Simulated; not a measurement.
# WC4: what a guessed cell relaxes into

The task: take a trial cell of WC4 to zero force and stress.

Program: an electronic-structure code. Level of theory: DFT PBE, scalar-relativistic, plane waves, PAW. These are calculated values, not measurements.

1 further run of the same task is left out (it didn't finish).

## Step 1: The system as given

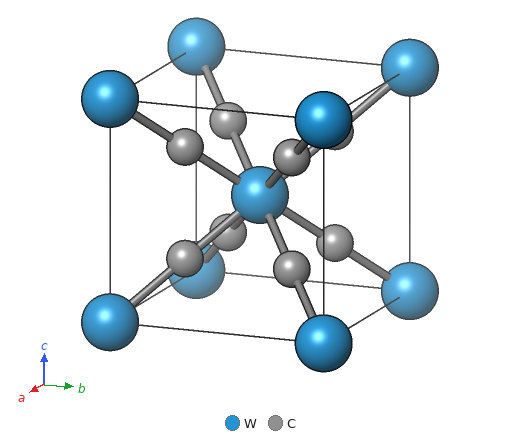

Start, viewed slightly off an axis; tungsten blue, carbon grey. Atoms on the faces are drawn again on the opposite ones. The cell drawn here is the conventional one.

Coordinates:

```cif
data_structure
_symmetry_space_group_name_H-M 'P 1'
_symmetry_Int_Tables_number 1
_cell_length_a 4.4046
_cell_length_b 4.4046
_cell_length_c 4.4046
_cell_angle_alpha 109.471
_cell_angle_beta 109.471
_cell_angle_gamma 109.471
_cell_volume 65.78
loop_
_atom_site_label
_atom_site_type_symbol
_atom_site_fract_x
_atom_site_fract_y
_atom_site_fract_z
_atom_site_occupancy
W1 W 0.00000 0.00000 0.00000 1
C1 C 0.50000 0.50000 0.50000 1
C2 C 0.50000 0.00000 0.00000 1
C3 C 0.00000 0.00000 0.50000 1
C4 C 0.00000 0.50000 0.00000 1
```

Recipe of the guess: species swapped into a database cell of Hg4Pt (Im-3m, No. 229), with C on the Hg sites and W on the Pt sites. Its size is a rough estimate.

## Step 2: A first look at the guess

input.yaml reads:

```yaml
crystal:
  lattice:
    - [-2.54302584, 2.54302584, 2.54302584]
    - [2.54302584, -2.54302584, 2.54302584]
    - [2.54302584, 2.54302584, -2.54302584]
  atoms:
    - { symbol: W, position: [0.0, 0.0, 0.0] }
    - { symbol: C, position: [0.5, 0.5, 0.5] }
    - { symbol: C, position: [0.5, 0.0, 0.0] }
    - { symbol: C, position: [0.0, 0.0, 0.5] }
    - { symbol: C, position: [0.0, 0.5, 0.0] }
basis:
  ecutwfc: 420
kpoints:
  mp_grid: { grid: [6, 6, 6] }
hamiltonian:
  xc: pbe
scf:
  occupations: { method: gaussian, width: 0.1 }
  lower_state_search: "off"
output:
  forces: true
  stress: true
  eigenvalues: true
```

On the command line:

```console
$ dft run input.yaml --threads 1 --pin off --max-ram 2560MiB --backend cpu --events-out ev --progress --plain --runs-dir out
```

What it wrote, cut to the lines that bear on the results:

```text
[...]
SCF converged after 7 iterations
Free energy (F): -11375.082737 eV
[...]
E sigma→0 (E₀):  -11375.071346 eV
Entropy (-TS):   -0.022783 eV (-4.557 meV/atom)
Fermi energy:    8.051409 eV
[...]
--- Forces (eV/Å), atoms counted from 1 ---
  atom   1  W     -0.00000000     0.00000000     0.00000000
  atom   2  C      0.00000000    -0.00000000     0.00000000
  atom   3  C      0.00000000    -0.00000000    -0.00000000
  atom   4  C      0.00000000     0.00000000    -0.00000000
  atom   5  C      0.00000000    -0.00000000     0.00000000
[...]
--- Stress (GPa, compression-positive) ---
      -24.320267       0.000000       0.000000
        0.000000     -24.320267       0.000000
        0.000000       0.000000     -24.320267
  P = ⅓ Tr σ = -24.3203 GPa (-243.203 kbar)
--- Band table (eV; the first three rows and the last of 16) ---
  k-point 0: bands = ["-66.5161", "-30.7187", "-30.7187", "-30.7187", "-5.1286", "-0.9357", "-0.9357", "-0.9357", "5.2347", "5.2347", "5.2347", "5.5833", "5.5833", "5.5833", "7.5338", "7.5338", "10.4891", "10.4891", "10.4891", "10.7967"]
[...]
```

It took 1.2 s on 1 thread of Arm Neoverse V2, shared host; peak memory 0.3 GiB.

The probe gives pressure -24.3 GPa, largest force 0.00 eV/Å, gap on this mesh none (metal). A guess like this is first relaxed loosely on the coarse mesh.

## Step 3: A loose first relaxation

input.yaml: that of step 2 with these lines changed.

```diff
@@ -24 +24,6 @@
   eigenvalues: true
+relax:
+  adjacent_minimum: "off"
+  f_tol: 0.04
+  max_steps: 70
+  cell: { stress_tol: 0.4 }
```

On the command line:

```console
$ dft run input.yaml --threads 1 --pin off --max-ram 2560MiB --backend cpu --events-out ev --progress --plain --runs-dir out
```

What it wrote:

```text
Warning: RAYON_NUM_THREADS=1 ignored (pool sized by the plan → 1); use --threads N
Engine: dft, aarch64-unknown-linux-gnu
Pseudopotentials: kind: paw
Pseudopotential: W, paw, valence charge 14, recommended cutoff 420 eV (normal), W.paw
Pseudopotential: C, paw, valence charge 4, recommended cutoff 420 eV (normal), C.paw
Functional definition: PBE
  parameter kappa = 0.804
  parameter beta = 0.06672455060314922
  exchange = pbe_x(kappa = kappa, mu = beta*pi^2/3)
  correlation = pbe_c(beta = beta)
Crystal: 5 atoms, lattice volume = 65.783 Å³
Basis set: ecut = 420 eV, 1289 PW (Γ), exchange–correlation on 60×60×60 points (8 copies of the dense FFT grid, shifted against one another)
Bands: 20, of which v1, the nominal top of the filled ones, is band 15 counted from 1 (14 counted from 0)
Symmetry: 48 space group operations
Space group: Im-3m (ITA 229), of the structure as read, at distance tolerance 4.0e-5 Å
k-points: 16 of 216
Non-local potential: W, projectors of the file, l = 0: 3, l = 1: 2, l = 2: 2, l = 3: 1
Non-local potential: C, projectors of the file, l = 0: 2, l = 1: 2, l = 2: 1
PAW form: soft (Blöchl's): semilocal exchange-correlation on the pseudo side does not see the compensation charge
PAW one-centre angular grid: W, 590 points (default); XC on 64 Gauss nodes
PAW one-centre angular grid: C, 110 points (default); XC on 64 Gauss nodes
Initial density: superposition of atomic densities (neutral atoms: chi_scale 0, normalization atom), corrected by the library's trained network
Initial wavefunctions: pseudopotential atomic-orbital guess
Functional: x = pbe(κ = 0.804, μ = 0.2195149727645171), c = pbe(β = 0.06672455060314922)
SCF iter   1: F=—  HF=-11375.091422 eV  |F-HF|=—  |Δ(HF+E_count)|=         —  Δρ=8.36e-3  dr2=5.69e-2  ethr=1.77e-3  ⟨swp⟩=4.8  Hψ=1492  notcnv=0
preconditioner: auto → Kerker (q_TF=auto, 2.394 Å⁻¹)  [metal: Δε(μ)=0.053 eV  Ē_g=7.122 eV  σ=0.100 eV  W_gap=0.28  n_scr=12 (ndim 8)  ℏωp=21.5 eV  f_vac=0.001  D(μ)=4.33/eV (n_scr^D=42)]
SCF iter   2: F=—  HF=-11375.082858 eV  |F-HF|=—  |Δ(HF+E_count)|=   8.56e-3  Δρ=3.26e-3  dr2=6.23e-3  ethr=1.90e-4  ⟨swp⟩=1.0  Hψ=448  notcnv=0
SCF iter   3: F=—  HF=-11375.082592 eV  |F-HF|=—  |Δ(HF+E_count)|=   2.66e-4  Δρ=7.66e-4  dr2=3.14e-4  ethr=2.08e-5  ⟨swp⟩=2.3  Hψ=475  notcnv=0
SCF iter   4: F=—  HF=-11375.082715 eV  |F-HF|=—  |Δ(HF+E_count)|=   1.23e-4  Δρ=1.47e-4  dr2=1.51e-5  ethr=1.05e-6  ⟨swp⟩=2.2  Hψ=480  notcnv=0
SCF iter   5: F=—  HF=-11375.082735 eV  |F-HF|=—  |Δ(HF+E_count)|=   2.04e-5  Δρ=4.39e-5  dr2=1.42e-6  ethr=5.02e-8  ⟨swp⟩=2.1  Hψ=480  notcnv=0
SCF iter   6: F=—  HF=-11375.082737 eV  |F-HF|=—  |Δ(HF+E_count)|=   1.78e-6  Δρ=1.22e-5  dr2=1.16e-7  ethr=4.74e-9  ⟨swp⟩=2.1  Hψ=491  notcnv=0
SCF iter   7: F=-11375.082737 eV  HF=-11375.082737 eV  |F-HF|=4.58e-9  |Δ(HF+E_count)|=   1.72e-7  Δρ=1.44e-6  dr2=8.93e-10  ethr=3.33e-10  ⟨swp⟩=5.6  Hψ=1179  notcnv=0
SCF 1 converged in 7 iterations: F = -11375.082737 eV  dr2 = 8.93e-10
relax step   1: F+E_penalty+E_count = -11375.08273706 eV  Δ(F+E_penalty+E_count) = +0.000e0 eV  max|allowed force component| = 4.312e-30 eV/Å  Δτ_max = 0.0000 Å  P = -24.320 GPa  Ω = 65.783 Å³  (7 SCF iters, dr2 threshold 1.00e-7 eV, accepted)
Crystal: 5 atoms, lattice volume = 56.623 Å³
Basis set: ecut = 420 eV, 1061 PW (Γ), exchange–correlation on 60×60×60 points (8 copies of the dense FFT grid, shifted against one another)
Initial density: handed on by an earlier stage of this run
Initial wavefunctions: those handed on with the density
iter 1 solved again at ethr=3.72e-4 eV; its pass at ethr=3.10e-3 eV (dr2=1.12e-1 eV) is discarded
SCF iter   1: F=—  HF=-11375.987246 eV  |F-HF|=—  |Δ(HF+E_count)|=         —  Δρ=1.29e-2  dr2=1.12e-1  ethr=3.72e-4  ⟨swp⟩=1.0  Hψ=2155  notcnv=0
preconditioner: auto → Kerker (q_TF=auto, 2.454 Å⁻¹)  [metal: Δε(μ)=0.039 eV  Ē_g=7.843 eV  σ=0.100 eV  W_gap=0.21  n_scr=12 (ndim 8)  ℏωp=23.1 eV  f_vac=0.000  D(μ)=3.69/eV (n_scr^D=42)]
SCF iter   2: F=—  HF=-11375.964395 eV  |F-HF|=—  |Δ(HF+E_count)|=   2.29e-2  Δρ=7.38e-3  dr2=4.23e-2  ethr=3.72e-4  ⟨swp⟩=1.0  Hψ=320  notcnv=0
SCF iter   3: F=—  HF=-11375.951886 eV  |F-HF|=—  |Δ(HF+E_count)|=   1.25e-2  Δρ=1.65e-3  dr2=1.73e-3  ethr=1.41e-4  ⟨swp⟩=2.4  Hψ=510  notcnv=0
SCF iter   4: F=—  HF=-11375.952837 eV  |F-HF|=—  |Δ(HF+E_count)|=   9.51e-4  Δρ=2.82e-4  dr2=2.64e-5  ethr=5.75e-6  ⟨swp⟩=2.1  Hψ=482  notcnv=0
SCF iter   5: F=—  HF=-11375.952907 eV  |F-HF|=—  |Δ(HF+E_count)|=   7.02e-5  Δρ=7.03e-5  dr2=2.18e-6  ethr=8.79e-8  ⟨swp⟩=2.0  Hψ=491  notcnv=0
SCF iter   6: F=-11375.952915 eV  HF=-11375.952914 eV  |F-HF|=1.40e-7  |Δ(HF+E_count)|=   7.24e-6  Δρ=9.54e-6  dr2=2.80e-8  ethr=1.67e-9  ⟨swp⟩=6.6  Hψ=1482  notcnv=0
SCF 2 converged in 6 iterations: F = -11375.952915 eV  dr2 = 2.80e-8
relax step   2: F+E_penalty+E_count = -11375.95291457 eV  Δ(F+E_penalty+E_count) = -8.702e-1 eV  max|allowed force component| = 1.925e-29 eV/Å  Δτ_max = 0.0000 Å  P = -2.409 GPa  Ω = 56.623 Å³  energy of the carried Pulay correction = +1.721e-2 eV  (6 SCF iters, dr2 threshold 5.00e-7 eV, accepted)
Crystal: 5 atoms, lattice volume = 55.771 Å³
iter 1 solved again at ethr=7.27e-6 eV; its pass at ethr=3.10e-3 eV (dr2=2.18e-3 eV) is discarded
SCF iter   1: F=—  HF=-11375.959617 eV  |F-HF|=—  |Δ(HF+E_count)|=         —  Δρ=1.57e-3  dr2=1.77e-3  ethr=7.27e-6  ⟨swp⟩=2.1  Hψ=1911  notcnv=0
preconditioner: auto → Kerker (q_TF=auto, 2.460 Å⁻¹)  [metal: Δε(μ)=0.054 eV  Ē_g=7.929 eV  σ=0.100 eV  W_gap=0.28  n_scr=12 (ndim 8)  ℏωp=23.3 eV  f_vac=0.000  D(μ)=3.32/eV (n_scr^D=42)]
SCF iter   2: F=—  HF=-11375.959261 eV  |F-HF|=—  |Δ(HF+E_count)|=   3.56e-4  Δρ=8.96e-4  dr2=6.49e-4  ethr=5.89e-6  ⟨swp⟩=1.0  Hψ=320  notcnv=0
SCF iter   3: F=—  HF=-11375.959065 eV  |F-HF|=—  |Δ(HF+E_count)|=   1.96e-4  Δρ=2.06e-4  dr2=3.20e-5  ethr=2.16e-6  ⟨swp⟩=2.6  Hψ=507  notcnv=0
SCF iter   4: F=—  HF=-11375.959082 eV  |F-HF|=—  |Δ(HF+E_count)|=   1.63e-5  Δρ=5.35e-5  dr2=1.07e-6  ethr=1.07e-7  ⟨swp⟩=2.0  Hψ=486  notcnv=0
iter 5 did not close the SCF: its close was put off for the readings that it lacked (scf_convergence_deferred on its scf_iter line)
SCF iter   5: F=-11375.959083 eV  HF=-11375.959083 eV  |F-HF|=1.27e-7  |Δ(HF+E_count)|=   1.34e-6  Δρ=1.03e-5  dr2=3.67e-8  ethr=3.56e-9  ⟨swp⟩=2.1  Hψ=499  notcnv=0
SCF iter   6: F=-11375.959083 eV  HF=-11375.959083 eV  |F-HF|=3.08e-9  |Δ(HF+E_count)|=   1.44e-7  Δρ=1.94e-6  dr2=1.96e-9  ethr=1.22e-10  ⟨swp⟩=2.1  Hψ=979  notcnv=0
SCF 3 converged in 6 iterations: F = -11375.959083 eV  dr2 = 1.96e-9
relax step   3: F+E_penalty+E_count = -11375.95908307 eV  Δ(F+E_penalty+E_count) = -6.168e-3 eV  max|allowed force component| = 4.628e-30 eV/Å  Δτ_max = 0.0000 Å  P = +0.786 GPa  Ω = 55.771 Å³  energy of the carried Pulay correction = +1.894e-2 eV  (6 SCF iters, dr2 threshold 5.00e-7 eV, accepted)
Crystal: 5 atoms, lattice volume = 55.978 Å³
iter 1 solved again at ethr=4.57e-7 eV; its pass at ethr=3.10e-3 eV (dr2=1.37e-4 eV) is discarded
SCF iter   1: F=—  HF=-11375.959185 eV  |F-HF|=—  |Δ(HF+E_count)|=         —  Δρ=3.88e-4  dr2=1.09e-4  ethr=4.57e-7  ⟨swp⟩=2.1  Hψ=1855  notcnv=0
preconditioner: auto → Kerker (q_TF=auto, 2.459 Å⁻¹)  [metal: Δε(μ)=0.048 eV  Ē_g=7.911 eV  σ=0.100 eV  W_gap=0.26  n_scr=12 (ndim 8)  ℏωp=23.3 eV  f_vac=0.000  D(μ)=3.30/eV (n_scr^D=42)]
SCF iter   2: F=—  HF=-11375.959168 eV  |F-HF|=—  |Δ(HF+E_count)|=   1.76e-5  Δρ=2.22e-4  dr2=4.01e-5  ethr=3.63e-7  ⟨swp⟩=1.0  Hψ=320  notcnv=0
SCF iter   3: F=—  HF=-11375.959156 eV  |F-HF|=—  |Δ(HF+E_count)|=   1.20e-5  Δρ=5.09e-5  dr2=1.91e-6  ethr=1.34e-7  ⟨swp⟩=2.6  Hψ=507  notcnv=0
iter 4 did not close the SCF: its close was put off for the readings that it lacked (scf_convergence_deferred on its scf_iter line)
SCF iter   4: F=-11375.959157 eV  HF=-11375.959156 eV  |F-HF|=7.26e-8  |Δ(HF+E_count)|=   8.68e-7  Δρ=1.28e-5  dr2=6.09e-8  ethr=6.38e-9  ⟨swp⟩=2.0  Hψ=485  notcnv=0
iter 5 did not close the SCF: its close was put off for the readings that it lacked (scf_convergence_deferred on its scf_iter line)
SCF iter   5: F=-11375.959157 eV  HF=-11375.959157 eV  |F-HF|=7.93e-9  |Δ(HF+E_count)|=   8.95e-8  Δρ=2.56e-6  dr2=2.44e-9  ethr=2.03e-10  ⟨swp⟩=2.1  Hψ=500  notcnv=0
SCF iter   6: F=-11375.959157 eV  HF=-11375.959157 eV  |F-HF|=2.07e-10  |Δ(HF+E_count)|=   9.08e-9  Δρ=4.56e-7  dr2=1.04e-10  ethr=8.14e-12  ⟨swp⟩=1.1  Hψ=880  notcnv=0
SCF 4 converged in 6 iterations: F = -11375.959157 eV  dr2 = 1.04e-10
relax step   4: F+E_penalty+E_count = -11375.95915653 eV  Δ(F+E_penalty+E_count) = -7.345e-5 eV  max|allowed force component| = 5.588e-30 eV/Å  Δτ_max = 0.0000 Å  P = -0.015 GPa  Ω = 55.978 Å³  energy of the carried Pulay correction = +1.852e-2 eV  (6 SCF iters, dr2 threshold 5.00e-7 eV, accepted)
Initial wavefunctions: pseudopotential atomic-orbital guess (no wavefunctions were taken with the density)
iter 1 solved again at ethr=7.01e-8 eV; its pass at ethr=3.10e-3 eV (dr2=2.10e-5 eV) is discarded
SCF iter   1: F=—  HF=-11375.948498 eV  |F-HF|=—  |Δ(HF+E_count)|=         —  Δρ=5.07e-4  dr2=2.17e-5  ethr=7.01e-8  ⟨swp⟩=3.0  Hψ=2279  notcnv=0
preconditioner: auto → Kerker (q_TF=auto, 2.459 Å⁻¹)  [metal: Δε(μ)=0.049 eV  Ē_g=7.912 eV  σ=0.100 eV  W_gap=0.26  n_scr=12 (ndim 8)  ℏωp=23.3 eV  f_vac=0.000  D(μ)=3.31/eV (n_scr^D=42)]
SCF iter   2: F=—  HF=-11375.948540 eV  |F-HF|=—  |Δ(HF+E_count)|=   4.22e-5  Δρ=2.70e-4  dr2=5.46e-6  ethr=7.01e-8  ⟨swp⟩=2.0  Hψ=494  notcnv=0
SCF iter   3: F=—  HF=-11375.948557 eV  |F-HF|=—  |Δ(HF+E_count)|=   1.69e-5  Δρ=1.82e-5  dr2=3.52e-8  ethr=1.82e-8  ⟨swp⟩=2.0  Hψ=497  notcnv=0
SCF iter   4: F=—  HF=-11375.948553 eV  |F-HF|=—  |Δ(HF+E_count)|=   3.43e-6  Δρ=1.94e-6  dr2=1.22e-9  ethr=1.17e-10  ⟨swp⟩=2.1  Hψ=529  notcnv=0
iter 5 did not close the SCF: its close was put off for the readings that it lacked (scf_convergence_deferred on its scf_iter line)
SCF iter   5: F=-11375.948553 eV  HF=-11375.948553 eV  |F-HF|=3.64e-12  |Δ(HF+E_count)|=  2.18e-11  Δρ=2.08e-7  dr2=1.98e-11  ethr=4.07e-12  ⟨swp⟩=2.1  Hψ=485  notcnv=0
SCF iter   6: F=-11375.948553 eV  HF=-11375.948553 eV  |F-HF|=5.46e-12  |Δ(HF+E_count)|=  5.46e-12  Δρ=5.91e-8  dr2=2.29e-12  ethr=1.00e-12  ⟨swp⟩=1.9  Hψ=840  notcnv=0
SCF 5 converged in 6 iterations: F = -11375.948553 eV  dr2 = 2.29e-12
relax step   5: F+E_penalty+E_count = -11375.94855328 eV  Δ(F+E_penalty+E_count) = +1.060e-2 eV  max|allowed force component| = 4.641e-30 eV/Å  Δτ_max = 0.0000 Å  P = -0.257 GPa  Ω = 55.978 Å³  stress off target by 2.57e-1 GPa  SCF on the basis re-selected at this cell (its energy is not comparable with the rows above)  (6 SCF iters)
basis re-selected at this cell: Δ(F+E_penalty+E_count) = +1.060e-2 eV, ΔP = -0.242 GPa vs the last step (what re-selecting the basis moved, of the pressure what is left beyond the Pulay correction that the steps carried, after the strain that the cell walked since its last selection, with what the two solves' SCF thresholds leave and, on support functions, any second-order correction that the steps lacked; it is no measure of the basis error at this ecutwfc). This SCF's stress stands 2.57e-1 GPa from its target on what of the cell is left free (relax.cell.stress_tol is 4.00e-1 GPa) and its largest allowed force component is 4.64e-30 eV/Å (relax.f_tol is 4.00e-2 eV/Å): within both
SCF converged after 6 iterations
Free energy (F): -11375.948553 eV
Harris-Foulkes:  -11375.948553 eV  (|F-HF|=5.46e-12)
Internal energy: -11375.932010 eV  (E = F + TS)
E sigma→0 (E₀):  -11375.940282 eV
Entropy (-TS):   -0.016543 eV (-3.309 meV/atom)
Fermi energy:    10.296868 eV
--- Per-component energies (eV) ---
  E_band       = -199.889920
  E_kinetic    = 771.989954
  E_local      = -1482.164336  (includes V_loc(G=0)·N_el)
  E_nonlocal   = 109.953871
  E_hartree    = 505.028004
  E_xc         = -450.770068
  E_vxc        = -465.574310  (∫ρ·V_xc dr)
  E_paw        = -8953.554303  (= ΣΔE_a)
  E_vpaw       = -144.151055  (= ΣTr[D̂ρ^β])
  E_aug_tail   = -0.000024  (compensation charges beyond the density's cutoff)
  E_ewald      = -1876.415109
  E_smearing   = -0.016543  (= −TS)
  E_closure    = -0.000000  (closes the sum)
  Σ components = -11375.948553   (vs F -11375.948553, Δ=0.00e0)
--- Forces (eV/Å), atoms counted from 1 ---
  atom   1  W     -0.00000000     0.00000000     0.00000000
  atom   2  C      0.00000000     0.00000000     0.00000000
  atom   3  C      0.00000000    -0.00000000    -0.00000000
  atom   4  C      0.00000000    -0.00000000    -0.00000000
  atom   5  C      0.00000000    -0.00000000     0.00000000
  max |Σ_I F_I| component: 2.96e-30 eV/Å
--- Stress (GPa, compression-positive) ---
       -0.257258      -0.000000      -0.000000
        0.000000      -0.257258      -0.000000
       -0.000000       0.000000      -0.257258
  P = ⅓ Tr σ = -0.2573 GPa (-2.573 kbar)
--- Band table (eV; the first three rows and the last of 16) ---
  k-point 0: bands = ["-63.8190", "-28.2075", "-28.2075", "-28.2075", "-4.0177", "0.8712", "0.8712", "0.8712", "7.1878", "7.1878", "7.1878", "7.3324", "7.3324", "7.3324", "9.5779", "9.5779", "13.1178", "13.1178", "13.1178", "13.4378"]
  k-point 1: bands = ["-63.8190", "-28.2104", "-28.2084", "-28.2071", "-3.6930", "0.6510", "0.6779", "1.1132", "6.3526", "6.8261", "6.9767", "7.0353", "7.3113", "7.8365", "9.7251", "10.3761", "12.0519", "12.5640", "13.1112", "13.2352"]
  k-point 2: bands = ["-63.8190", "-28.2162", "-28.2100", "-28.2062", "-2.8132", "-0.0144", "0.3471", "1.7425", "4.7863", "5.9483", "6.6047", "6.8577", "7.2612", "9.4670", "9.6297", "10.3605", "11.2814", "13.0515", "13.4613", "13.6644"]
  k-point 15: bands = ["-63.8191", "-28.2148", "-28.2148", "-28.2148", "0.2002", "0.2002", "0.2002", "3.0633", "3.4499", "3.4499", "4.6233", "4.6233", "4.6233", "5.4528", "12.4546", "12.4546", "12.4546", "14.2185", "14.2185", "14.6551"]
--- Relaxed structure (4 steps of the walk, 4 accepted, 1 SCFs on fresh bases) ---
  F+E_penalty+E_count = -11375.94855328 eV   max|allowed force component| = 4.641e-30 eV/Å   (the final SCF, on the basis selected at the relaxed cell)
  cell:  # Å, volume = 55.9782 Å³
    - [-2.409829049637948, 2.409829049637948, 2.409829049637948]
    - [2.409829049637948, -2.409829049637948, 2.409829049637948]
    - [2.409829049637948, 2.409829049637948, -2.409829049637948]
  atoms:
    - { symbol: W, position: [3.510576897262145e-35, -1.1044511587132675e-36, 3.1792415496528505e-35] }
    - { symbol: C, position: [0.5, 0.5, 0.5] }
    - { symbol: C, position: [0.5, 0.0, 0.0] }
    - { symbol: C, position: [0.0, 0.0, 0.5] }
    - { symbol: C, position: [0.0, 0.5, 0.0] }
```

Run time: 6 s. Hardware: 1 thread of Arm Neoverse V2, shared host; peak memory 0.32 GiB.

The steps of the relaxation:

| step | energy from step 1 (eV/cell) | largest force component (eV/Å) | pressure (GPa) | volume (Å³) |
| --- | --- | --- | --- | --- |
| 1 | 0.0000 | 0.0000 | -24.32 | 65.78 |
| 2 | -0.8702 | 0.0000 | -2.41 | 56.62 |
| 3 | -0.8763 | 0.0000 | 0.79 | 55.77 |
| 4 | -0.8764 | 0.0000 | -0.02 | 55.98 |
| 5 | -0.8658 | 0.0000 | -0.26 | 55.98 |

Step 1 is the start. Step 5 repeats the geometry before it on a plane-wave basis chosen anew for that cell, so its energy need not be comparable with the rows above.

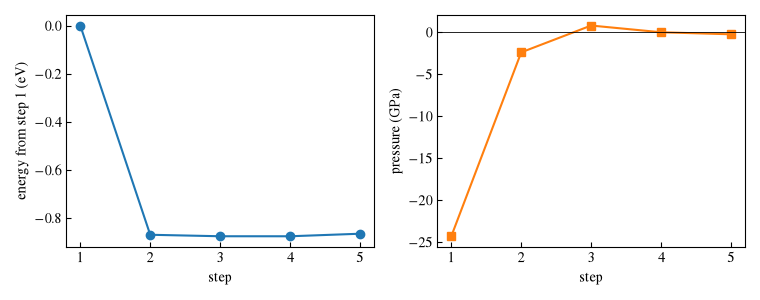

Energy and pressure along the relaxation.

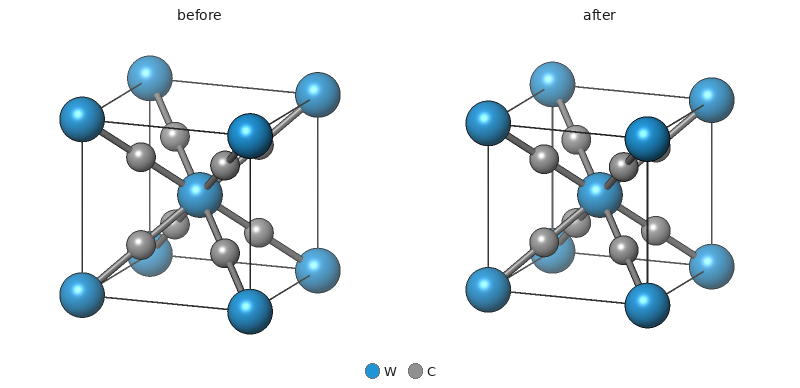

The structure before (left) and after (right) the relaxation, drawn at the same scale.

Lengths and angles in the start's conventional setting:

|  | before | after | change |
| --- | --- | --- | --- |
| a (Å) | 5.086 | 4.820 | -5.2 % |
| b (Å) | 5.086 | 4.820 | -5.2 % |
| c (Å) | 5.086 | 4.820 | -5.2 % |
| volume (Å³/atom) | 13.16 | 11.20 | -14.9 % |
| shortest distance (Å) | 2.202 | 2.087 | -5.2 % |
| space group (0.01 Å) | Im-3m | Im-3m | same |

Forces and stress were held to the start's 48 operations: a distortion of lower symmetry was not tested.

[end of part 1 of 2]
